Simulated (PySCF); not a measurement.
# Run report: GeHClF, geometry relaxation

The run: geometry relaxation of GeHClF, multiplicity 2, SMILES [F][GeH][Cl]. Method and program: PBE0-D3(BJ)/def2-SVP geometry optimisation, gas phase (PySCF 2.14.0).

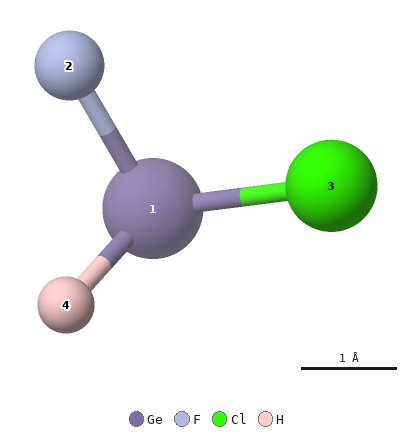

Figure 1. The structure as given in the input (ball-and-stick view, seen at a tilt; atoms are numbered from 1 in the order of the input). Sticks mark near contacts. Bond lengths as drawn: Cl–Ge 2.13 Å, F–Ge 1.84 Å and Ge–H 1.67 Å.

### Input
```
{"job": {"xc": "PBE0", "basis": "def2-SVP", "d3": "d3bj", "grid": 2, "kind": "geom", "shake": 0.01}, "charge": 0, "multiplicity": 2}
Ge    -0.270939    -0.468739     0.376108
F     -1.272949     0.852788    -0.430097
Cl     0.977482    -1.047627    -1.243430
H      0.594168     0.633433     1.287265
```

The first line tells a small driver script what to run in PySCF; the rest is the geometry in Å.

Machine: 1 CPU thread, shared host.

Launched with:
```bash
OMP_NUM_THREADS=1 python <driver script> task.json out
```

### Output
```
step   0  E = -2636.67701069  max force = 0.062631
step   1  E = -2636.68861829  max force = 0.009506
step   2  E = -2636.68903540  max force = 0.002778
step   3  E = -2636.68907511  max force = 0.000602
step   4  E = -2636.68907878  max force = 0.000110
optimisation converged
```

### Trajectory as extended XYZ (Å, eV, eV/Å), 5 frames, from step=0 to step=4
```
4
Properties=species:S:1:pos:R:3:forces:R:3 step=0 energy=-71747.63595
Ge   -0.2709   -0.4687    0.3761   -0.6120   3.2206  -0.2205
F    -1.2730    0.8528   -0.4301    0.7254  -1.7039   0.8855
Cl    0.9775   -1.0476   -1.2434    0.3546  -0.4168  -0.3682
H     0.5942    0.6334    1.2873   -0.4680  -1.0999  -0.2968
4
Properties=species:S:1:pos:R:3:forces:R:3 step=1 energy=-71747.95181
Ge   -0.2434   -0.3181    0.3263    0.2549   0.1414   0.4888
F    -1.3412    0.7989   -0.4164   -0.1491   0.1323  -0.1240
Cl    1.0008   -1.0816   -1.2606    0.0742   0.0177  -0.0267
H     0.6116    0.5707    1.3406   -0.1799  -0.2914  -0.3381
4
Properties=species:S:1:pos:R:3:forces:R:3 step=2 energy=-71747.96316
Ge   -0.2466   -0.3160    0.3414   -0.1428   0.0164  -0.1122
F    -1.3475    0.8057   -0.4141    0.0223  -0.0603   0.0252
Cl    1.0114   -1.0687   -1.2430    0.0223  -0.0024   0.0050
H     0.6104    0.5488    1.3056    0.0982   0.0463   0.0820
4
Properties=species:S:1:pos:R:3:forces:R:3 step=3 energy=-71747.96424
Ge   -0.2502   -0.3135    0.3384   -0.0310   0.0215  -0.0023
F    -1.3528    0.8029   -0.4178    0.0040  -0.0158   0.0050
Cl    1.0140   -1.0675   -1.2411    0.0147   0.0018   0.0006
H     0.6167    0.5479    1.3104    0.0123  -0.0075  -0.0033
4
Properties=species:S:1:pos:R:3:forces:R:3 step=4 energy=-71747.96434
Ge   -0.2527   -0.3126    0.3380    0.0019  -0.0001   0.0057
F    -1.3557    0.8013   -0.4195   -0.0055   0.0020  -0.0027
Cl    1.0176   -1.0650   -1.2379    0.0056   0.0008  -0.0001
H     0.6185    0.5461    1.3093   -0.0020  -0.0026  -0.0029
```

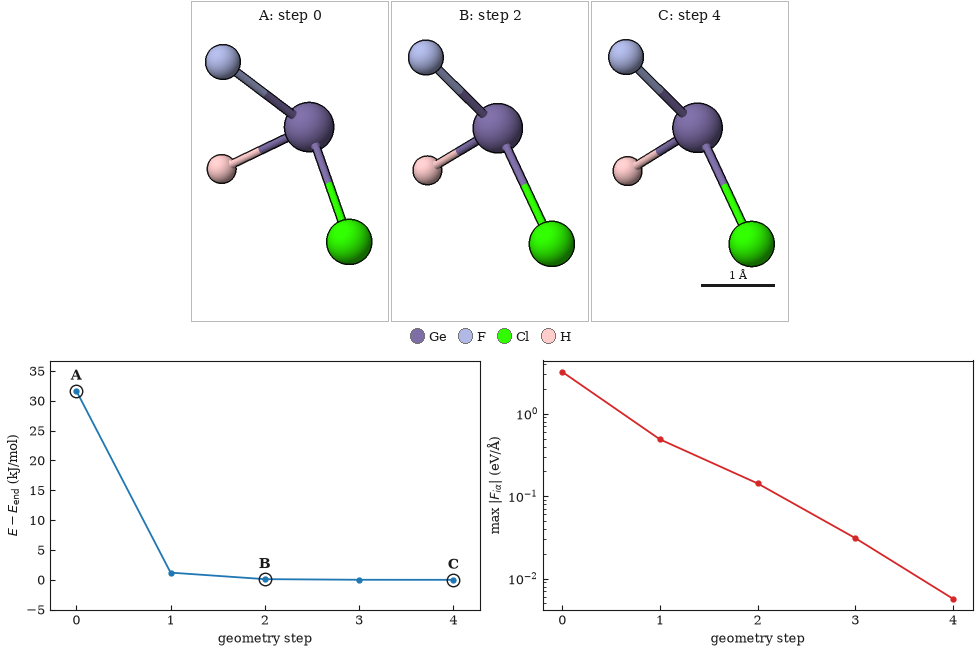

Figure 2. Frames of the relaxation (ball-and-stick view, seen at a tilt) above the curves, on which the letters mark them (steps are counted from 0).

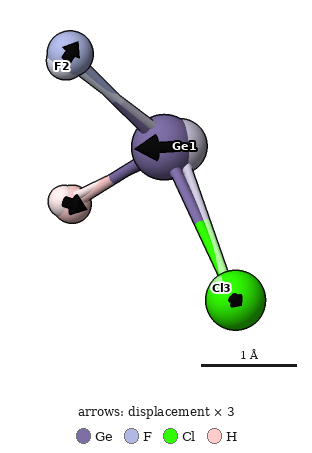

Figure 3. Start (faint) and end (solid) with the displacements as black arrows, magnified 3 times (ball-and-stick view, seen at a tilt). The two geometries are laid on each other by the best rigid fit. Ge1 moves most after the best rigid fit: 0.17 Å. By element the largest moves are Ge 0.17 Å, H 0.09 Å, F 0.08 Å, Cl 0.05 Å. Distances before and after: Ge1–H4 1.671 → 1.562 Å, Ge1–F2 1.844 → 1.741 Å, Ge1–Cl3 2.125 → 2.159 Å. Among the angles that change: F2–Ge1–H4 92.7° → 105.8°, F2–Ge1–Cl3 100.4° → 106.1°. After 4 geometry steps the energy has fallen by 31.7 kJ/mol. The largest force component goes from 3.2 to 0.0057 eV/Å. (Atoms are counted from 1 in the order of the input.)

### Summary

```csv
quantity,value
outcome,converged
total energy,−2636.689079 hartree
⟨S²⟩,0.753
dipole moment,2.13 D
point group,C1
wall time,27 s
peak memory,0.35 GiB
```

Hardware: one thread of Intel Xeon Platinum 8259CL. The machine was shared with other jobs.
